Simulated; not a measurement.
# AlNi: a closer look at a trial structure

This session takes a relaxed cell of AlNi and sets out to see whether it has a gap, which orbitals make up the states near it and how charge is shared, tighten the relaxation, test it by its phonons and repeat the electronic structure at other levels of theory.

Computed with an electronic-structure code (DFT PBE, scalar-relativistic, plane waves, PAW, unless a step names another level, unless a step's input says otherwise).

1 further run of the same task is left out (it didn't finish).

## 1. The starting structure

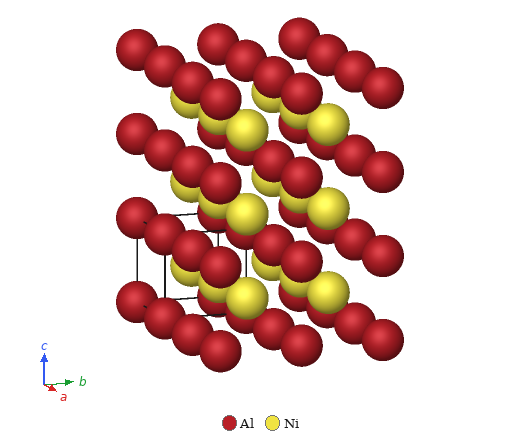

Start, viewed slightly off an axis; aluminium red, nickel yellow. 3×2×3 cells are drawn. Atoms on the faces are drawn again on the opposite ones.

Structure file:

```
CELL_PARAMETERS angstrom
2.89286 0.00000 0.00000
0.00000 2.89286 0.00000
0.00000 0.00000 2.89286
ATOMIC_POSITIONS crystal
Al 0.00000 0.00000 0.00000
Ni 0.50000 0.50000 0.50000
```

It is the end of an earlier relaxation with the same method, from a database cell with other species swapped in; it is a trial structure. At a tolerance of 0.05 Å it has space group Pm-3m (No. 221); it has 12.10 Å³/atom, an uncorrected energy of -0.65 eV/atom over the elements.

## 2. Bands, states and charges

Input file input.yaml:

```yaml
crystal:
  lattice:
    - [2.8928586304, 0.0, 0.0]
    - [0.0, 2.8928586304, 0.0]
    - [0.0, 0.0, 2.8928586304]
  atoms:
    - { symbol: Al, position: [0.0, 0.0, 0.0] }
    - { symbol: Ni, position: [0.5, 0.5, 0.5] }
basis:
  ecutwfc: 420
kpoints:
  mp_grid: { grid: [20, 20, 20] }
  band_path:
    path:
      - [[0.0, 0.0, 0.0], [0.0, 0.5, 0.0], [0.5, 0.5, 0.0], [0.0, 0.0, 0.0], [0.5, 0.5, 0.5], [0.0, 0.5, 0.0]]
      - [[0.5, 0.5, 0.5], [0.5, 0.5, 0.0]]
    npoints: 14
hamiltonian:
  xc: pbe
scf:
  occupations: { method: gaussian, width: 0.1 }
  n_extra_bands: 6
output:
  forces: true
  stress: true
  eigenvalues: true
  populations: true
  dos: { projected: true, de: 0.02, nscf_kmesh: { grid: [24, 24, 24] } }
  bader: true
  write_density: true
  write_potential: true
  elf: true
  volumetric_format: npy
```

Started as:

```bash
> dft run input.yaml --threads 1 --pin off --max-ram 2560MiB --backend cpu --events-out ev --progress --plain --runs-dir out
```

The program printed:

```text
Warning: RAYON_NUM_THREADS=1 ignored (pool sized by the plan → 1); use --threads N
scf.n_extra_bands = 6 over 11 filled bands (N_el = 21.0): the run solves 17 bands
Engine: dft, x86_64-unknown-linux-gnu
Pseudopotentials: kind: paw
Pseudopotential: Al, paw, valence charge 3, recommended cutoff 420 eV (normal), Al.paw
Pseudopotential: Ni, paw, valence charge 18, recommended cutoff 420 eV (normal), Ni.paw
Functional definition: PBE
  parameter kappa = 0.804
  parameter beta = 0.06672455060314922
  exchange = pbe_x(kappa = kappa, mu = beta*pi^2/3)
  correlation = pbe_c(beta = beta)
Crystal: 2 atoms, lattice volume = 24.209 Å³
Basis set: ecut = 420 eV, 461 PW (Γ), exchange–correlation on 40×40×40 points (8 copies of the dense FFT grid, shifted against one another)
Bands: 17, of which v1, the nominal top of the filled ones, is band 11 counted from 1 (10 counted from 0)
Symmetry: 48 space group operations
Space group: Pm-3m (ITA 221), of the structure as read, at distance tolerance 2.9e-5 Å
k-points: 286 of 8000
Non-local potential: Al, projectors of the file, l = 0: 2, l = 1: 2, l = 2: 1
Non-local potential: Ni, projectors of the file, l = 0: 3, l = 1: 2, l = 2: 3, l = 3: 1
PAW form: soft (Blöchl's): semilocal exchange-correlation on the pseudo side does not see the compensation charge
PAW one-centre angular grid: Al, 110 points (default); XC on 64 Gauss nodes
PAW one-centre angular grid: Ni, 590 points (default); XC on 64 Gauss nodes
Initial density: superposition of atomic densities (neutral atoms: chi_scale 0, normalization atom), corrected by the library's trained network
Initial wavefunctions: pseudopotential atomic-orbital guess
Functional: x = pbe(κ = 0.804, μ = 0.2195149727645171), c = pbe(β = 0.06672455060314922)
SCF iter   1: F=—  HF=-6378.531861 eV  |F-HF|=—  |Δ(HF+E_count)|=         —  Δρ=1.64e-3  dr2=3.57e-4  ethr=1.77e-3  ⟨swp⟩=4.9  Hψ=21987  notcnv=0  defer=18
preconditioner: auto → none  [metal: Δε(μ)=0.004 eV  Ē_g=11.808 eV  σ=0.100 eV  W_gap=0.02  n_scr=6 (ndim 8)  ℏωp=27.2 eV  f_vac=0.000  D(μ)=0.98/eV (n_scr^D=6)  sad-step TF]
SCF iter   2: F=—  HF=-6378.531922 eV  |F-HF|=—  |Δ(HF+E_count)|=   6.16e-5  Δρ=9.46e-4  dr2=1.44e-4  ethr=1.70e-6  ⟨swp⟩=2.1  Hψ=9805  notcnv=0  defer=32
SCF iter   3: F=—  HF=-6378.531939 eV  |F-HF|=—  |Δ(HF+E_count)|=   1.67e-5  Δρ=4.46e-5  dr2=2.97e-7  ethr=6.88e-7  ⟨swp⟩=1.0  Hψ=4433  notcnv=0  defer=32
SCF iter   4: F=—  HF=-6378.532003 eV  |F-HF|=—  |Δ(HF+E_count)|=   6.43e-5  Δρ=9.70e-6  dr2=8.56e-9  ethr=1.41e-9  ⟨swp⟩=2.0  Hψ=6457  notcnv=0  defer=32
iter 5 did not close the SCF: its close was put off for the readings that it lacked (scf_convergence_deferred on its scf_iter line)
SCF iter   5: F=-6378.532003 eV  HF=-6378.532003 eV  |F-HF|=5.22e-10  |Δ(HF+E_count)|=   6.43e-9  Δρ=3.03e-6  dr2=8.24e-10  ethr=4.08e-11  ⟨swp⟩=2.5  Hψ=6969  notcnv=0  defer=32
SCF iter   6: F=-6378.532003 eV  HF=-6378.532003 eV  |F-HF|=2.38e-10  |Δ(HF+E_count)|=  9.09e-12  Δρ=1.21e-6  dr2=1.95e-10  ethr=3.92e-12  ⟨swp⟩=7.4  Hψ=25060  notcnv=0
SCF 1 converged in 6 iterations: F = -6378.532003 eV  dr2 = 1.95e-10
NSCF: frozen V_eff on 86 k-points
NSCF: frozen V_eff on 455 k-points
SCF converged after 6 iterations
Free energy (F): -6378.532003 eV
Harris-Foulkes:  -6378.532003 eV  (|F-HF|=2.38e-10)
Internal energy: -6378.527137 eV  (E = F + TS)
E sigma→0 (E₀):  -6378.529570 eV
Entropy (-TS):   -0.004866 eV (-2.433 meV/atom)
Fermi energy:    13.768312 eV
--- Per-component energies (eV) ---
  E_band       = -339.889437
  E_kinetic    = 310.585255
  E_local      = -4463.945373  (includes V_loc(G=0)·N_el)
  E_nonlocal   = 647.755736
  E_hartree    = 1920.599007
  E_xc         = -126.077047
  E_vxc        = -140.363133  (∫ρ·V_xc dr)
  E_paw        = -2100.397181  (= ΣΔE_a)
  E_vpaw       = -535.121624  (= ΣTr[D̂ρ^β])
  E_aug_tail   = 0.000485  (compensation charges beyond the density's cutoff)
  E_ewald      = -2567.048019
  E_smearing   = -0.004866  (= −TS)
  E_closure    = 0.000000  (closes the sum)
  Σ components = -6378.532003   (vs F -6378.532003, Δ=0.00e0)
--- Forces (eV/Å), atoms counted from 1 ---
  atom   1  Al    -0.00000000     0.00000000     0.00000000
  atom   2  Ni     0.00000000    -0.00000000    -0.00000000
  max |Σ_I F_I| component: 5.22e-29 eV/Å
--- Stress (GPa, compression-positive) ---
        0.036025       0.000000       0.000000
        0.000000       0.036025       0.000000
        0.000000       0.000000       0.036025
  P = ⅓ Tr σ = 0.0360 GPa (0.360 kbar)
--- Band table (eV; the first three rows and the last of 286) ---
  k-point 0: bands = ["-89.5065", "-49.9084", "-49.9084", "-49.9084", "2.7017", "10.5997", "10.5997", "12.2698", "12.2698", "12.2698", "19.2020", "19.2020", "19.2020", "21.8213", "21.8213", "27.2636", "34.2887"]
  k-point 1: bands = ["-89.5064", "-49.9089", "-49.9083", "-49.9083", "2.7474", "10.5964", "10.6105", "12.2496", "12.2496", "12.2720", "18.6611", "19.2627", "19.2627", "21.8241", "22.3147", "27.4248", "33.7363"]
  k-point 2: bands = ["-89.5064", "-49.9105", "-49.9082", "-49.9082", "2.8842", "10.5810", "10.6420", "12.1922", "12.1922", "12.2781", "17.6108", "19.4416", "19.4416", "21.8324", "23.2038", "27.9302", "32.6440"]
  k-point 285: bands = ["-89.5026", "-49.9262", "-49.9262", "-49.9262", "9.7309", "9.7309", "9.7309", "12.8215", "12.8215", "15.7472", "15.7472", "15.7472", "17.3509", "18.1796", "18.1796", "18.1796", "21.3024"]
--- Löwdin populations: 2 sites ---
  site symbol       q [e]
     0     Al      3.3009
     1     Ni     17.5177
  spilling = 0.008636 (of n_electrons = 21.000000)
--- Bader charges: 2 sites ---
  site symbol  charge [e]  shift [e]
     0     Al      1.6683     0.0002
     1     Ni     -1.6683     0.0002
  estimated error of the sums over rays = 2.8e-4 e
```

Run time: 31 s. Hardware: 1 thread of Intel Xeon at 2.70GHz, shared host; peak memory 0.41 GiB.

Per atom:

```tsv
atom	Löwdin electrons	Bader charge (e)	Bader volume (Å³)
Al1	3.30	+1.67	6.7
Ni2	17.52	-1.67	17.5
```

The Löwdin counts miss 0.18 of the 21 electrons, which the atomic orbitals do not span, so they are no charges.

From bands.tsv, the levels nearest the Fermi level at the path's corners, in eV from the Fermi level:

| point | band 7 | band 8 | band 9 | band 10 | band 11 | band 12 | band 13 | band 14 |
| --- | --- | --- | --- | --- | --- | --- | --- | --- |
| Γ | -3.17 | -1.50 | -1.50 | -1.50 | 5.43 | 5.43 | 5.43 | 8.05 |
| X | -2.70 | -2.20 | -2.20 | -1.41 | -0.62 | 8.21 | 9.90 | 9.90 |
| M | -2.87 | -2.87 | -2.02 | -2.02 | -0.98 | 1.44 | 2.44 | 12.13 |
| Γ | -3.17 | -1.50 | -1.50 | -1.50 | 5.43 | 5.43 | 5.43 | 8.05 |
| R | -4.04 | -0.95 | -0.95 | 1.98 | 1.98 | 1.98 | 3.58 | 4.41 |
| X | -2.70 | -2.20 | -2.20 | -1.41 | -0.62 | 8.21 | 9.90 | 9.90 |
| R | -4.04 | -0.95 | -0.95 | 1.98 | 1.98 | 1.98 | 3.58 | 4.41 |
| M | -2.87 | -2.87 | -2.02 | -2.02 | -0.98 | 1.44 | 2.44 | 12.13 |

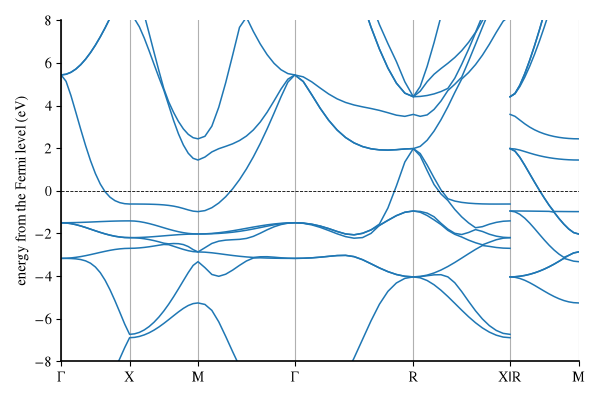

Bands along the path. Deeper bands lie below the window drawn.

States per cell in windows of 1 eV, from dos.tsv and pdos.tsv (zero at the Fermi level):

| from | to | total | Al 3s | Al 3p | Ni 4s | Ni 3d |
| --- | --- | --- | --- | --- | --- | --- |
| -8 | -7 | 0.38 | 0.13 | 0.16 | 0.05 | 0.02 |
| -7 | -6 | 0.49 | 0.18 | 0.20 | 0.04 | 0.06 |
| -6 | -5 | 0.65 | 0.18 | 0.23 | 0.04 | 0.19 |
| -5 | -4 | 0.77 | 0.10 | 0.29 | 0.06 | 0.30 |
| -4 | -3 | 2.04 | 0.06 | 0.54 | 0.04 | 1.37 |
| -3 | -2 | 3.38 | 0.01 | 0.30 | 0.05 | 2.97 |
| -2 | -1 | 3.50 | 0.01 | 0.17 | 0.03 | 3.23 |
| -1 | 0 | 1.18 | 0.03 | 0.23 | 0.04 | 0.86 |
| 0 | 1 | 0.60 | 0.04 | 0.23 | 0.02 | 0.27 |
| 1 | 2 | 0.37 | 0.03 | 0.14 | 0.06 | 0.10 |
| 2 | 3 | 0.84 | 0.18 | 0.19 | 0.17 | 0.18 |
| 3 | 4 | 0.79 | 0.22 | 0.25 | 0.09 | 0.12 |
| 4 | 5 | 0.77 | 0.18 | 0.30 | 0.09 | 0.08 |
| 5 | 6 | 0.88 | 0.12 | 0.42 | 0.11 | 0.07 |

A further 9 or so states lie below the table's range.

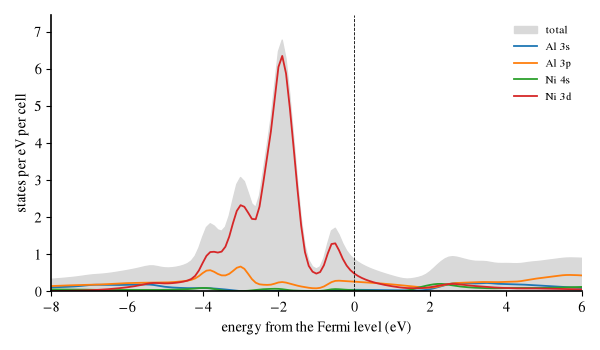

Total and projected density of states, smoothed over about 0.40 eV.

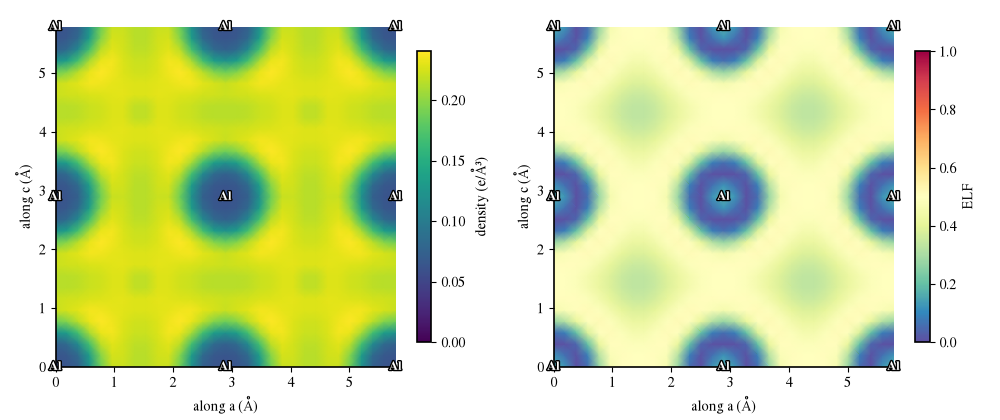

Density (left) and ELF (right) in a lattice plane of the grid's cell (edges 2.89 and 2.89 Å, at 0.000 of the third edge), which holds Al. Only atoms in the plane are labelled. Both are smooth fields of the valence electrons: close to the nuclei they are not physical.

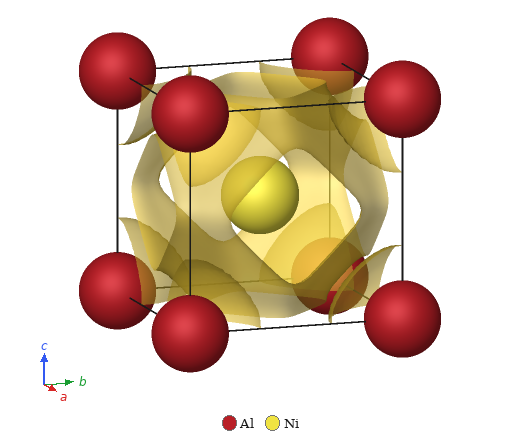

Surface of ELF = 0.46, drawn in one cell.

The highest ELF values outside the cores: 0.52 in the shell around Al, 1.0 Å from Al.

## 3. The same system, input altered

Input file input.yaml:

```yaml
crystal:
  lattice:
    - [2.8928586304, 0.0, 0.0]
    - [0.0, 2.8928586304, 0.0]
    - [0.0, 0.0, 2.8928586304]
  atoms:
    - { symbol: Al, position: [0.0, 0.0, 0.0] }
    - { symbol: Ni, position: [0.5, 0.5, 0.5] }
basis:
  ecutwfc: 420
kpoints:
  mp_grid: { grid: [20, 20, 20] }
hamiltonian:
  xc: pbe
scf:
  occupations: { method: gaussian, width: 0.1 }
  max_iter: 80
output:
  forces: true
  eigenvalues: true
  stress: true
total_charge: -6
```

Started as:

```bash
> dft run input.yaml --threads 1 --pin off --max-ram 2560MiB --backend cpu --events-out ev --progress --plain --runs-dir out
```

The program printed (excerpt; [...] marks lines left out):

```text
Warning: RAYON_NUM_THREADS=1 ignored (pool sized by the plan → 1); use --threads N
[...]
[... 4 set-up lines as earlier in the session ...]
[...]
Crystal: 2 atoms, lattice volume = 24.209 Å³
[...]
  atom   2  Ni     0.00000000    -0.00000000    -0.00000000
[...]
--- Stress (GPa, compression-positive) ---
      -72.599451       0.000000      -0.000000
        0.000000     -72.599451       0.000000
       -0.000000       0.000000     -72.599451
  P = ⅓ Tr σ = -72.5995 GPa (-725.995 kbar)
--- Band table (eV; the first three rows and the last of 286) ---
  k-point 0: bands = ["-86.2533", "-47.0945", "-47.0945", "-47.0945", "0.3518", "10.9168", "10.9168", "14.0103", "14.0103", "14.0103", "17.1987", "17.1987", "17.1987", "20.8724", "20.8724", "25.7230", "32.5419", "32.5419"]
[...]
```

Wall time 16 s (1 thread of Intel Xeon at 2.70GHz, shared host); peak memory 0.41 GiB.

## 4. Can this result be trusted?

The program finished normally. It gives a pressure of -73 GPa, far from the sound run.

The suspect setting: total_charge is -6. With this charge the calculation describes a differently charged system.

The way back: delete total_charge (the default then holds).

```tsv
run	ending	energy change	pressure (GPa)	gap (eV)	force (eV/Å)	cycles	time
step 2	converged	-	0.0	0.00	0.00	6	31 s
altered	converged	not comparable	-72.6	0.00	0.00	14	16 s
```

Total energies don't compare across a change of charge; the pressure goes from 0.0 to -72.6 GPa. A charged periodic cell is neutralised by a uniform background, so its energy and pressure also depend on the cell's size.

## 5. Tight relaxation for the response runs, on the response runs' mesh and smearing

Input file input.yaml:

```yaml
crystal:
  lattice:
    - [2.8928586304, 0.0, 0.0]
    - [0.0, 2.8928586304, 0.0]
    - [0.0, 0.0, 2.8928586304]
  atoms:
    - { symbol: Al, position: [0.0, 0.0, 0.0] }
    - { symbol: Ni, position: [0.5, 0.5, 0.5] }
basis:
  ecutwfc: 420
kpoints:
  mp_grid: { grid: [20, 20, 20] }
hamiltonian:
  xc: pbe
scf:
  occupations: { method: fermi_dirac, width: 0.15 }
output:
  forces: true
  stress: true
  eigenvalues: true
relax:
  adjacent_minimum: "off"
  f_tol: 0.001
  max_steps: 60
  cell: { stress_tol: 0.01 }
```

Started as:

```bash
> dft run input.yaml --threads 1 --pin off --max-ram 2560MiB --backend cpu --events-out ev --progress --plain --runs-dir out
```

The program printed (excerpt; [...] marks lines left out):

```text
Warning: RAYON_NUM_THREADS=1 ignored (pool sized by the plan → 1); use --threads N
[...]
[... 4 set-up lines as earlier in the session ...]
[...]
Crystal: 2 atoms, lattice volume = 24.209 Å³
[...]
  cell:  # Å, volume = 24.2432 Å³
    - [2.894207907930655, 3.691365726742202e-34, -4.012354050806741e-36]
    - [3.7314892672502695e-34, 2.894207907930655, -1.2438297557500897e-34]
    - [-4.012354050806741e-36, -1.2438297557500897e-34, 2.894207907930655]
  atoms:
    - { symbol: Al, position: [5.045825209013127e-47, -1.300299255267854e-37, -1.3002992552426248e-37] }
    - { symbol: Ni, position: [0.49999999999999994, 0.49999999999999994, 0.49999999999999994] }
```

Run time: 25 s. Hardware: 1 thread of Intel Xeon at 2.70GHz, shared host; peak memory 0.43 GiB.

Step by step:

```
step  E - E(step 1) (eV/cell)  largest force component (eV/Å)  pressure (GPa)  volume (Å³)
   1                   0.0000                          0.0000            0.22        24.21
   2                   0.0000                          0.0000            0.09        24.23
   3                   0.0000                          0.0000            0.00        24.24
   4                   0.0000                          0.0000            0.00        24.24
```

Step 1 is the start. Step 4 repeats the geometry before it on a plane-wave basis chosen anew for that cell, so its energy need not be comparable with the rows above.

|  | before | after | change |
| --- | --- | --- | --- |
| a (Å) | 2.893 | 2.894 | 0.0 % |
| b (Å) | 2.893 | 2.894 | 0.0 % |
| c (Å) | 2.893 | 2.894 | 0.0 % |
| volume (Å³/atom) | 12.10 | 12.12 | +0.1 % |
| shortest distance (Å) | 2.505 | 2.506 | 0.0 % |
| space group (0.01 Å) | Pm-3m | Pm-3m | same |

The run keeps the 48 symmetry operations of the start, so it could not have lowered the symmetry.

[end of part 1 of 3]
